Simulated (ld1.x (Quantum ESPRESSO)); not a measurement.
**Yb: generating and testing an ultrasoft potential**

Do these settings give a usable potential? It is generated, then checked for transferability, scattering, ghosts and hardness.

Program: ld1.x (Quantum ESPRESSO) 7.5. Reference atom: PBE, scalar-relativistic, spherical and spin-unpolarised. All values are calculated.

### Step 1. Settings

Typed settings, in words:

```
element                 : ytterbium (Yb, Z = 70)
type                    : ultrasoft
frozen core             : [Kr] 4d10
valence charge          : 24
reference configuration : 4f14 5s2 5p6 5d0 6s2 6p0
partial waves           : 5s (bound): rcut 1.55, rcutus 1.65 bohr; 6s (bound): rcut 1.55, rcutus 1.65 bohr; 5p (bound): rcut 2.25, rcutus 2.75 bohr; 6p (bound, empty): rcut 2.25, rcutus 2.75 bohr; 5d (bound, empty): rcut 2.90, rcutus 3.80 bohr; 5d channel at 0.35 Ry: rcut 2.90, rcutus 3.80 bohr; 4f (bound): rcut 0.70, rcutus 0.95 bohr; 4f channel at 4.5 Ry: rcut 0.70, rcutus 0.95 bohr
local potential         : all-electron potential smoothed inside 1.50 bohr (lloc = -1)
core correction         : a·sin(br)/r model core inside 0.95 bohr
augmentation charge     : PSQ, inside the norm-conserving radii
```

An earlier all-electron run gives the scale for the radii.

All-electron outer shells of the reference configuration (PBE, scalar-relativistic, ld1.x):

| shell | level (eV) | outermost node (bohr) | outermost maximum (bohr) |
| --- | --- | --- | --- |
| 4p | -338.25 | 0.26 | 0.48 |
| 4d | -177.93 | 0.24 | 0.49 |
| 5s | -54.92 | 0.58 | 1.07 |
| 5p | -27.42 | 0.62 | 1.24 |
| 6s | -3.92 | 1.47 | 3.28 |
| 4f | -3.01 | – | 0.49 |
| 6p | -1.11 | 1.81 | 4.66 |
| 5d | -0.67 | 0.70 | 2.12 |

### Step 2. Generating the potential

File Yb.in:

```
 &input
   title='Yb', zed=70., rel=1, dft='PBE', iswitch=3,
   config='[Xe] 4f14 5d0 6s2 6p0',
   nld=4, rlderiv=4.10, eminld=-6.0, emaxld=5.0, deld=0.02
 /
 &inputp
   pseudotype=3, tm=.true., lloc=-1, rcloc=1.50,
   nlcc=.true., rcore=0.95,
   which_augfun='PSQ', rmatch_augfun_nc=.true.,
   file_pseudopw='Yb.UPF', file_wfcaegen='ae.wfc', file_wfcncgen='nc.wfc', file_beta='beta', file_chi='chi', file_wfcusgen='us.wfc'
 /
8
5S  1  0   2.00   0.00  1.55  1.65  0.0
6S  2  0   2.00   0.00  1.55  1.65  0.0
5P  2  1   6.00   0.00  2.25  2.75  0.0
6P  3  1   0.00   0.00  2.25  2.75  0.0
5D  3  2   0.00   0.00  2.90  3.80  0.0
5D  3  2   0.00   0.35  2.90  3.80  0.0
4F  4  3  14.00   0.00  0.70  0.95  0.0
4F  4  3   0.00   4.50  0.70  0.95  0.0
 &test
   configts(1)='4f14 5s2 5p6 5d0 6s2 6p0'
 /
```

Run with:

```bash
ld1.x < Yb.in > Yb.out
```

What the program wrote to Yb.out (without the banner and most projector matrices):

```text
     Program LD1 v.7.5
     --------------------------- All-electron run ----------------------------

     Yb
     scalar relativistic calculation

     atomic number is 70.00
     dft =PBE   lsd =0 sic =0 latt =0  beta=0.20 tr2=1.0E-14
     Exchange-correlation= PBE
                           (   1   4   3   4   0   0   0)
     mesh =1269 r(mesh) =  99.63413 a.u. xmin = -7.00 dx = 0.01250
     1 Ry =  13.60569312 eV, c = 137.03599908

     n l     nl                  e(Ry)          e(Ha)          e(eV)
     1 0     1S 1( 2.00)     -4501.4844     -2250.7422    -61245.8154
     2 0     2S 1( 2.00)      -762.6556      -381.3278    -10376.4579
     2 1     2P 1( 6.00)      -672.0889      -336.0445     -9144.2359
     3 0     3S 1( 2.00)      -171.9014       -85.9507     -2338.8370
     3 1     3P 1( 6.00)      -144.6057       -72.3028     -1967.4603
     4 0     4S 1( 2.00)       -33.8182       -16.9091      -460.1197
     4 1     4P 1( 6.00)       -24.8609       -12.4305      -338.2503
     3 2     3D 1(10.00)      -111.3992       -55.6996     -1515.6638
     5 0     5S 1( 2.00)        -4.0368        -2.0184       -54.9231
     5 1     5P 1( 6.00)        -2.0154        -1.0077       -27.4211
     4 2     4D 1(10.00)       -13.0777        -6.5388      -177.9311
     4 3     4F 1(14.00)        -0.2214        -0.1107        -3.0118
     5 2     5D 1( 0.00)        -0.0489        -0.0245        -0.6658
     6 0     6S 1( 2.00)        -0.2880        -0.1440        -3.9184
     6 1     6P 1( 0.00)        -0.0813        -0.0406        -1.1057

     final scf error:  2.3E-15 reached in  38 iterations

     Etot =  -28119.618122 Ry,  -14059.809061 Ha, -382586.894903 eV

     Ekin =   30648.268580 Ry,   15324.134290 Ha,  416990.937056 eV
     Encl =  -69224.606105 Ry,  -34612.303052 Ha, -941848.747218 eV
     Eh   =   11042.278697 Ry,    5521.139348 Ha,  150237.855324 eV
     Exc  =    -585.559294 Ry,    -292.779647 Ha,   -7966.940066 eV

     normalization and overlap integrals

     s(1S/1S) =  1.000000  <r> =   0.0197  <r2> =    0.0005  r(max) =   0.0123
     s(2S/2S) =  1.000000  <r> =   0.0833  <r2> =    0.0082  r(max) =   0.0708
     s(2P/2P) =  1.000000  <r> =   0.0741  <r2> =    0.0067  r(max) =   0.0572
     s(3S/3S) =  1.000000  <r> =   0.2167  <r2> =    0.0537  r(max) =   0.1997
     s(3P/3P) =  1.000000  <r> =   0.2162  <r2> =    0.0542  r(max) =   0.1972
     s(4S/4S) =  1.000000  <r> =   0.4879  <r2> =    0.2688  r(max) =   0.4557
     s(4P/4P) =  1.000000  <r> =   0.5182  <r2> =    0.3057  r(max) =   0.4790
     s(3D/3D) =  1.000000  <r> =   0.1961  <r2> =    0.0451  r(max) =   0.1595
     s(5S/5S) =  1.000000  <r> =   1.2082  <r2> =    1.6466  r(max) =   1.0661
     s(5P/5P) =  1.000000  <r> =   1.4508  <r2> =    2.4071  r(max) =   1.2386
     s(4D/4D) =  1.000000  <r> =   0.5600  <r2> =    0.3644  r(max) =   0.4912
     s(4F/4F) =  1.000001  <r> =   0.7913  <r2> =    0.8865  r(max) =   0.4851
     s(5D/5D) =  1.000000  <r> =   3.9147  <r2> =   20.6167  r(max) =   2.1202
     s(6S/6S) =  1.000000  <r> =   3.9257  <r2> =   17.6385  r(max) =   3.2838
     s(6P/6P) =  1.000000  <r> =   5.8547  <r2> =   39.8916  r(max) =   4.6600

     ------------------------ End of All-electron run ------------------------

     --------------------- Generating US pseudopotential ---------------------

      Generating local potential from pseudized AE potential:
      Matching radius rcloc =   1.5000

      Local pseudo, rcloc= 1.494 Estimated cut-off energy=    11.22 Ry

      Computing core charge for nlcc:

       r > 0.95 : true rho core
       r < 0.95 : rho core = a sin(br)/r    a=  12.61  b=   2.90

      Integrated core pseudo-charge :   5.03
      Wfc-us  5S rcutus= 1.651  Estimated cut-off energy=    19.27 Ry
      Wfc-us  6S rcutus= 1.651  Estimated cut-off energy=    35.60 Ry
      Wfc-us  5P rcutus= 2.722  Estimated cut-off energy=    11.78 Ry
      Wfc-us  6P rcutus= 2.722  Estimated cut-off energy=    22.14 Ry
      Wfc-us  5D rcutus= 3.768  Estimated cut-off energy=     7.98 Ry
      Wfc-us  5D rcutus= 3.768  Estimated cut-off energy=    13.03 Ry
      Wfc-us  4F rcutus= 0.953  Estimated cut-off energy=   173.44 Ry
      Wfc-us  4F rcutus= 0.953  Estimated cut-off energy=   268.21 Ry

     Q pseudized with Bessel functions
     Expected ecutrho=    1216.6364 due to l1=  3   l2=  3

     ------------------- End of pseudopotential generation -------------------

     [... the all-electron block is printed once more ...]


     Computing logarithmic derivative in   4.08685
     Computing logarithmic derivative in   4.08685
     Computing the partial wave expansion
     R is outside the sphere for l=    0 j= 0.00
     R is outside the sphere for l=    0 j= 0.00
     R is outside the sphere for l=    1 j= 0.00
     R is outside the sphere for l=    1 j= 0.00
     R is outside the sphere for l=    2 j= 0.00
     R is outside the sphere for l=    2 j= 0.00
     R is outside the sphere for l=    3 j= 0.00
     R is outside the sphere for l=    3 j= 0.00

     ---------------------- Testing the pseudopotential ----------------------

     Yb
     scalar relativistic calculation

     atomic number is 70.00   valence charge is 24.00
     dft =PBE   lsd =0 sic =0 latt =0  beta=0.20 tr2=1.0E-14
     mesh =1269 r(mesh) =  99.63413 xmin = -7.00 dx = 0.01250

     n l     nl             e AE (Ry)        e PS (Ry)    De AE-PS (Ry)
     4 3     4F   1(14.00)       -0.22136       -0.22118       -0.00019
     1 0     5S   1( 2.00)       -4.03678       -4.03664       -0.00014
     2 1     5P   1( 6.00)       -2.01541       -2.01530       -0.00011
     3 2     5D   1( 0.00)       -0.04894       -0.04892       -0.00002
     2 0     6S   1( 2.00)       -0.28800       -0.28799       -0.00001
     3 1     6P   1( 0.00)       -0.08127       -0.08127        0.00000

     eps = 6.0E-15  iter = 33

     Etot =  -28119.618122 Ry,  -14059.809061 Ha, -382586.894903 eV
     Etotps =  -506.621086 Ry,    -253.310543 Ha,   -6892.931024 eV

     Ekin =     222.914820 Ry,     111.457410 Ha,    3032.910634 eV
     Encl =   -1168.782045 Ry,    -584.391023 Ha,  -15902.089836 eV
     Ehrt =     484.144952 Ry,     242.072476 Ha,    6587.127642 eV
     Ecxc =     -61.328712 Ry,     -30.664356 Ha,    -834.419638 eV
     (Ecc =      -8.874936 Ry,      -4.437468 Ha,    -120.749657 eV)
     Epseu=      16.429900 Ry,       8.214950 Ha,     223.540175 eV

     ---------------------- End of pseudopotential test ----------------------
```

It took 1.9 s on 1 thread of Neoverse-V2, shared host. This counts the later configuration tests of the new file too.

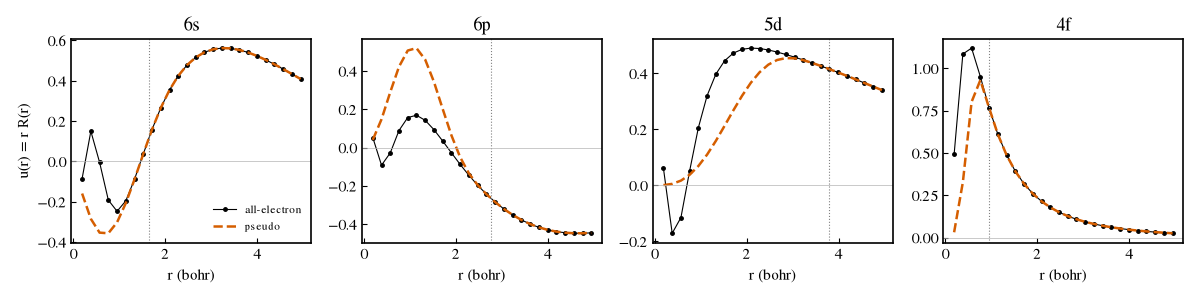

All-electron and pseudo partial waves (6s, 6p, 5d, 4f), with the matching radii dotted. The curves join 26 sampled radii, too few to resolve the innermost nodes.

### Step 3. Transferability test

File Yb.test.in:

```
 &input
   title='Yb', zed=70., rel=1, dft='PBE', iswitch=2,
   config='[Xe] 4f14 5d0 6s2 6p0'
 /
 &test
   file_pseudo='Yb.UPF', nconf=8,
   configts(1)='4f14 5s2 5p6 5d0 6s2 6p0',
   configts(2)='4f14 5s2 5p6 5d0 6s1 6p0',
   configts(3)='4f14 5s2 5p6 5d0 6s0 6p0',
   configts(4)='4f13 5s2 5p6 5d0 6s0 6p0',
   configts(5)='4f14 5s2 5p6 5d0.5 6s1.5 6p0',
   configts(6)='4f14 5s2 5p6 5d1 6s1 6p0',
   configts(7)='4f14 5s2 5p6 5d0 6s0 6p1',
   configts(8)='4f14 5s2 5p6 5d1 6s0 6p0'
 /
```

Run with:

```bash
ld1.x < Yb.test.in > Yb.test.out
```

Yb.test.out, the pseudopotential blocks:

```text
     ---------------------- Testing the pseudopotential ----------------------

     Yb
     scalar relativistic calculation

     atomic number is 70.00   valence charge is 24.00
     dft =PBE   lsd =0 sic =0 latt =0  beta=0.20 tr2=1.0E-14
     mesh =1269 r(mesh) =  99.63413 xmin = -7.00 dx = 0.01250

     n l     nl             e AE (Ry)        e PS (Ry)    De AE-PS (Ry)
     4 3     4F   1(14.00)       -0.22136       -0.22118       -0.00019
     1 0     5S   1( 2.00)       -4.03678       -4.03664       -0.00014
     2 1     5P   1( 6.00)       -2.01541       -2.01530       -0.00011
     3 2     5D   1( 0.00)       -0.04894       -0.04892       -0.00002
     2 0     6S   1( 2.00)       -0.28800       -0.28799       -0.00001
     3 1     6P   1( 0.00)       -0.08127       -0.08127        0.00000

     eps = 5.7E-15  iter = 28

     Etot =  -28119.618122 Ry,  -14059.809061 Ha, -382586.894904 eV
     Etotps =  -506.621086 Ry,    -253.310543 Ha,   -6892.931021 eV

     Ekin =     222.914821 Ry,     111.457410 Ha,    3032.910640 eV
     Encl =   -1168.782046 Ry,    -584.391023 Ha,  -15902.089847 eV
     Ehrt =     484.144952 Ry,     242.072476 Ha,    6587.127649 eV
     Ecxc =     -61.328712 Ry,     -30.664356 Ha,    -834.419638 eV
     (Ecc =      -8.874936 Ry,      -4.437468 Ha,    -120.749657 eV)
     Epseu=      16.429900 Ry,       8.214950 Ha,     223.540174 eV

     ---------------------- End of pseudopotential test ----------------------

     ---------------------- Testing the pseudopotential ----------------------

     Yb
     scalar relativistic calculation

     atomic number is 70.00   valence charge is 24.00
     dft =PBE   lsd =0 sic =0 latt =0  beta=0.20 tr2=1.0E-14
     mesh =1269 r(mesh) =  99.63413 xmin = -7.00 dx = 0.01250

     n l     nl             e AE (Ry)        e PS (Ry)    De AE-PS (Ry)
     4 3     4F   1(14.00)       -0.71593       -0.72031        0.00439
     1 0     5S   1( 2.00)       -4.53711       -4.54144        0.00433
     2 1     5P   1( 6.00)       -2.51482       -2.51744        0.00262
     3 2     5D   1( 0.00)       -0.47471       -0.47518        0.00047
     2 0     6S   1( 1.00)       -0.68165       -0.68169        0.00004
     3 1     6P   1( 0.00)       -0.40642       -0.40806        0.00163

     eps = 5.0E-15  iter = 42

     Etot =  -28119.138079 Ry,  -14059.569039 Ha, -382580.363581 eV
     Etotps =  -506.140867 Ry,    -253.070434 Ha,   -6886.397318 eV
     dEtot_ae =       0.480043 Ry
     dEtot_ps =       0.480218 Ry,   Delta E=      -0.000175 Ry

     Ekin =     222.708689 Ry,     111.354345 Ha,    3030.106080 eV
     Encl =   -1156.768616 Ry,    -578.384308 Ha,  -15738.638802 eV
     Ehrt =     472.455791 Ry,     236.227896 Ha,    6428.088510 eV
     Ecxc =     -61.028574 Ry,     -30.514287 Ha,    -830.336043 eV
     (Ecc =      -8.874936 Ry,      -4.437468 Ha,    -120.749657 eV)
     Epseu=      16.491842 Ry,       8.245921 Ha,     224.382937 eV

     ---------------------- End of pseudopotential test ----------------------
```

6 tests gave no usable energy difference (4f14 5s2 5p6 5d0 6s0 6p0; 4f13 5s2 5p6 5d0 6s0 6p0; 4f14 5s2 5p6 5d0.5 6s1.5 6p0; 4f14 5s2 5p6 5d1 6s1 6p0; others); the test run stopped with "negative rho".

The tests as a table, with energies relative to 4f14 5s2 5p6 5d0 6s2 6p0.

| valence configuration | charge | ΔE all-electron (eV) | error AE − PS (meV) |
| --- | --- | --- | --- |
| 4f14 5s2 5p6 5d0 6s1 6p0 | +1 | 6.531 | -2.4 |

### Step 4. Scattering by logarithmic derivatives

Taken from the files of the generation run. The phase is arctan(r·u′/u) with u = r·R, unwrapped, with energies in Ry. A pole is an energy at which the radial function vanishes at the test radius. The pseudo phase is shifted by a multiple of π to meet the all-electron one at the reference energy. Levels narrower than the energy grid can be missing from the poles. Left out: p, where the overlap operator is not positive , so their phases aren't trusted. The last column is the largest difference on the grid between −1 and +1 Ry.

```tsv
channel	radius (bohr)	reference (Ry)	poles AE	poles PS	window around the reference with phases within 0.05 rad (Ry)	largest difference near zero (rad)
s	4.09	-0.29	-4.03, 0.31, 3.68	-4.03, 0.31, 3.61	below 4.9	0.000
d	4.09	-0.05	0.20, 2.47	-0.46, 0.20, 3.07	-0.4 to 0.9	3.134
f	4.09	-0.22	-0.21, 1.88, 4.75	-0.21, 1.88, 4.75	the whole range	0.000
```

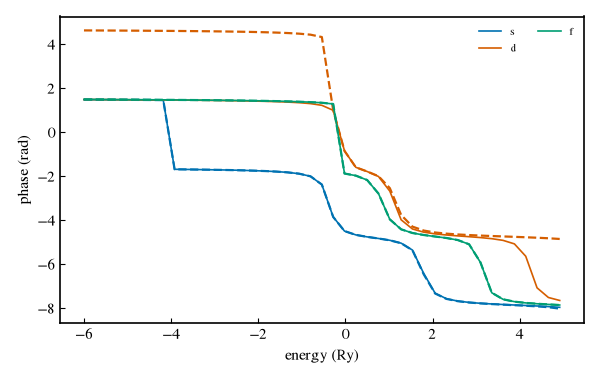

All-electron (solid) and pseudo (dashed) phases against energy.

### Step 5. Cutoff and ghost test in a Bessel basis

A separate test, outside the generator: the pseudo-atom's Hamiltonian at the reference potential is diagonalised in spherical Bessel functions j_l(qr) that vanish at 20 bohr, with q² up to the cutoff.

No cutoffs are read. The overlap operator is not positive in p (lowest eigenvalue -0.663), so the test is not defined there. Ghost test: ghost state, bound below the all-electron valence or empty levels of the same l: d at -6.5 eV (p not tested).

### Step 6. Summary of results

| quantity | value |
| --- | --- |
| cutoffs | not determined |
| bound ghosts | d at -6.48 eV |
| largest test error (AE − PS) | -2.4 meV, for 4f14 5s2 5p6 5d0 6s1 6p0 (6 tests unsolved) |
| largest phase difference near zero energy, channels read | 3.134 rad |
| lowest eigenvalue of the overlap (Bessel basis) | -0.663 (p) |
| density cutoff estimated by the generator | 1217 Ry |

What this shows: A bound ghost (d) makes it unfit for use: electrons can fall into a state that the atom doesn't have. The overlap operator is not positive definite in p, so a plane-wave run would break down once the basis is large enough. The worst unpolarised test, 4f14 5s2 5p6 5d0 6s1 6p0, is off by 2.4 meV on 6.5 eV; by total energies transferability rates as very good where solved. Atomic tests can pass in spite of a ghost, since they solve only for the levels asked. The test run broke off, so later configurations gave nothing; the verdict rests on few tests. No cutoffs are read. Near zero energy the largest phase difference among the channels read is 3.13 rad, in the d channel. A step near π is an extra or missing state, not a misfit of shape. The pseudo curves have a pole with no partner nearby in the atom's: d at -0.46 Ry. All of this concerns the isolated atom, not yet a solid.
